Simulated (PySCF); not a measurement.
Run report: C3H4GeO2, NMR shielding calculation

System: C3H4GeO2, SMILES C#CC(=O)[O][GeH3].
Method: GIAO PBE0/pcSseg-1 NMR shielding, non-relativistic, gas phase (PySCF 2.14.0).

The geometry comes from this level: PBE0-D3(BJ)/def2-SVP. Figures and captions count atoms from 1; the log counts them from 0 in places.

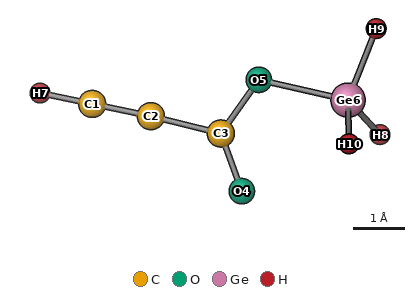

The input geometry (ball-and-stick view, seen at a tilt; atoms are numbered from 1 in the order of the input). Sticks mark near contacts. Bond lengths as drawn: C–C 1.21 to 1.45 Å, C–H 1.08 Å, C–O 1.21 to 1.32 Å, Ge–H 1.53 Å and Ge–O 1.85 Å.

## Input file
```
{"job": {"kind": "nmr", "xc": "PBE0", "basis": "pcSseg-1", "pop": false}, "charge": 0, "multiplicity": 1}
C      3.056483     0.569174     0.092118
C      1.901399     0.313078    -0.162461
C      0.528951    -0.003805    -0.518006
O      0.190935    -0.325311    -1.633620
O     -0.306099     0.095924     0.500744
Ge    -2.059160    -0.300296     0.081269
H      4.082761     0.796727     0.318360
H     -2.123256    -1.757070    -0.382807
H     -2.723322    -0.088393     1.445755
H     -2.539810     0.704626    -0.967869
```

The first line tells a small driver script what to run in PySCF; the rest is the geometry in Å.

Launch command:
```bash
OMP_NUM_THREADS=1 python <driver script> task.json out
```

## The program's output
```
coarse grid: 43208 points
cycle   1  E = -2343.1059003882  dE =  2.830e-01  |g| = 1.274e+00  |ddm| = 3.285e+00
cycle   2  E = -2342.7441370644  dE =  3.618e-01  |g| = 1.868e+00  |ddm| = 2.072e+00
cycle   3  E = -2343.2828982465  dE = -5.388e-01  |g| = 4.072e-01  |ddm| = 1.510e+00
cycle   4  E = -2343.3100693609  dE = -2.717e-02  |g| = 1.358e-01  |ddm| = 3.354e-01
cycle   5  E = -2343.3126818668  dE = -2.613e-03  |g| = 5.307e-02  |ddm| = 9.884e-02
cycle   6  E = -2343.3131628053  dE = -4.809e-04  |g| = 6.338e-03  |ddm| = 3.735e-02
cycle   7  E = -2343.3131655255  dE = -2.720e-06  |g| = 4.253e-03  |ddm| = 6.865e-03
cycle   8  E = -2343.3131698528  dE = -4.327e-06  |g| = 1.062e-03  |ddm| = 3.306e-03
final grid: 90568 points
cycle   9  E = -2343.3132078758  dE =  7.767e-07  |g| = 2.116e-03  |ddm| = 2.305e-03
cycle  10  E = -2343.3132034466  dE =  4.429e-06  |g| = 4.756e-03  |ddm| = 4.312e-03
cycle  11  E = -2343.3132089039  dE = -5.457e-06  |g| = 2.840e-04  |ddm| = 3.102e-03
cycle  12  E = -2343.3132089174  dE = -1.347e-08  |g| = 4.296e-05  |ddm| = 1.905e-04
cycle  13  E = -2343.3132089178  dE = -3.379e-10  |g| = 1.005e-05  |ddm| = 3.054e-05
```

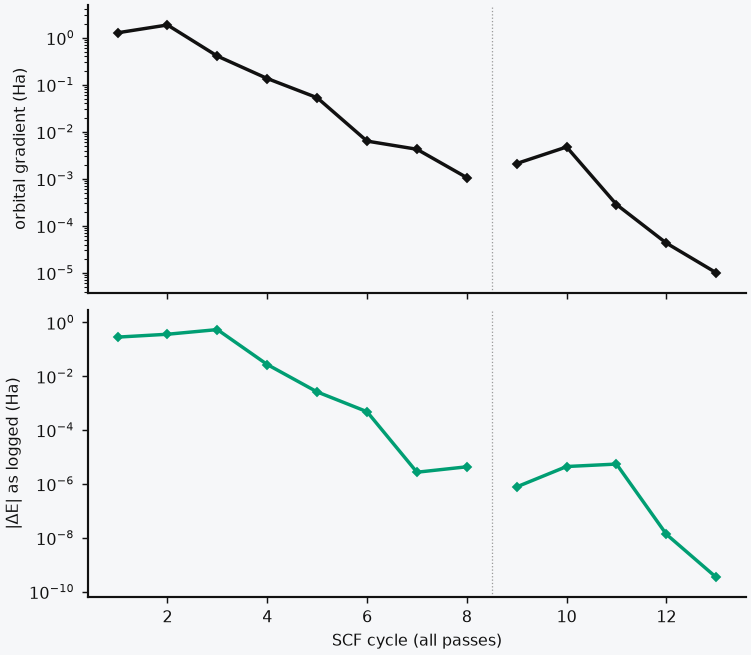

Convergence of the self-consistent field: orbital gradient and size of the energy change against the SCF cycle. The dotted line marks the change from a coarse to the final integration grid. The first 8 cycles use a coarse grid, the final grid takes over at cycle 9, and the field converges after 13 cycles in all.

```
converged SCF energy = -2343.3132089178

GIAO shielding tensors (ppm)
atom      isotropic    diamagn.    paramagn.     s11        s22        s33       span
  0 C      102.912     257.926    -155.014     28.768     46.159    233.808    205.040
  1 C      106.744     248.014    -141.270      5.601     20.802    293.829    288.229
  2 C       24.733     252.638    -227.906    -69.580     66.249     77.529    147.109
  3 O     -124.122     403.799    -527.921   -358.051   -252.792    238.477    596.528
  4 O      117.439     407.183    -289.744    -41.874    170.186    224.006    265.881
  5 Ge    1430.570    2755.256   -1324.686   1326.084   1371.468   1594.157    268.074
  6 H       28.612      31.736      -3.124     24.094     24.392     37.348     13.254
  7 H       25.999      27.568      -1.569     19.742     21.999     36.256     16.514
  8 H       26.417      27.600      -1.183     20.189     22.203     36.860     16.671
  9 H       25.998      27.527      -1.529     19.741     22.001     36.253     16.512
```

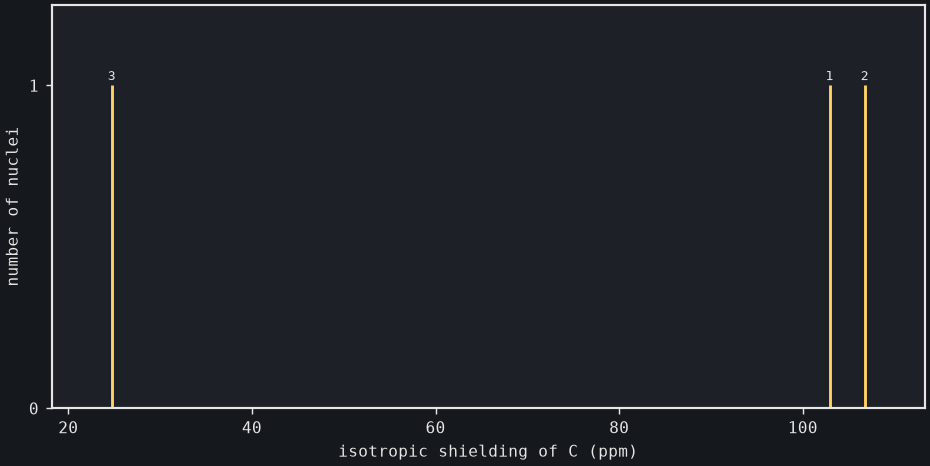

Isotropic shieldings of the carbon nuclei in this fixed geometry, labelled by atom number; shielding grows to the right, so chemical shift grows to the left. The least shielded is C3 (24.7 ppm), the most shielded C2 (106.7 ppm).

## Key numbers

```tsv
quantity	value
outcome	converged
total energy	−2343.313209 hartree
HOMO	−8.24 eV
LUMO	−1.36 eV
dipole moment	1.64 D
isotropic shielding, C	24.7 to 106.7 ppm
isotropic shielding, O	−124.1 to 117.4 ppm
isotropic shielding, Ge	1430.6 ppm
isotropic shielding, H	26.0 to 28.6 ppm
hardware	1 CPU thread, shared host
wall time	9.7 s
peak memory	0.82 GiB
```

## Remarks

Spin–orbit coupling is left out, which matters for the heavy atoms.

Hardware: one thread of Arm Neoverse V2. The machine was shared with other jobs.
